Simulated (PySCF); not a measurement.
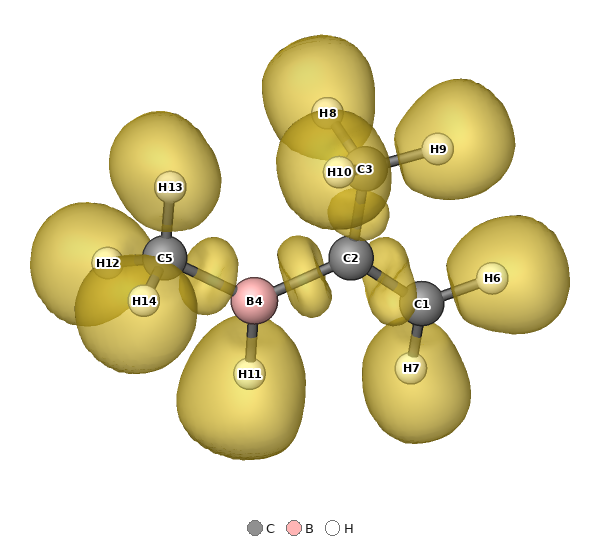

C4H9B (SMILES C=C(C)BC). Isosurface of the ELF at 0.8 (yellow), seen at a tilt. Only the valence region is drawn (cores and ρ < 0.01 e/Å³ removed).

Geometry: PBE0-D3(BJ)/def2-SVP.

All numbers below come from PBE0/pcSseg-1, SCF density, gas phase, non-relativistic in PySCF 2.14.0.

The calculation's input:

```
{"job": {"kind": "nmr", "xc": "PBE0", "basis": "pcSseg-1"}, "charge": 0, "multiplicity": 1}
C     -1.564114     1.260399     0.376261
C     -0.650974     0.268364     0.362036
C     -1.045808    -1.158442     0.624957
B      0.824437     0.660470     0.049330
C      2.015837    -0.351030    -0.006649
H     -2.628002     1.079256     0.577245
H     -1.268855     2.296138     0.183264
H     -0.824078    -1.796504    -0.246672
H     -2.116716    -1.262588     0.856442
H     -0.472846    -1.581206     1.466510
H      1.055554     1.840615    -0.129945
H      2.691121    -0.143710    -0.852883
H      1.739927    -1.415664    -0.012283
H      2.630829    -0.170056     0.896892
```

Launched as:

```sh
OMP_NUM_THREADS=1 python probes_run.py task.json out
```

> Where are the electrons localised?

The surface consists of two regions between bonded B–C atoms (shared pairs), two regions between bonded C–C atoms (shared pairs) and nine regions around hydrogen nuclei. Profiles from the grid: C–C (1.35 Å): the ELF peaks at about 0.95 between the atoms: a covalent bond. C–B (1.56 Å): the ELF peaks at about 1 between the atoms, as expected for a covalent bond.

The PBE0/pcSseg-1 NMR shielding run behind this (14 atoms in its input) needed 12 s of wall time on one thread of Arm Neoverse V2, with a peak memory of 0.67 GiB. The host was shared, so the time is rough.
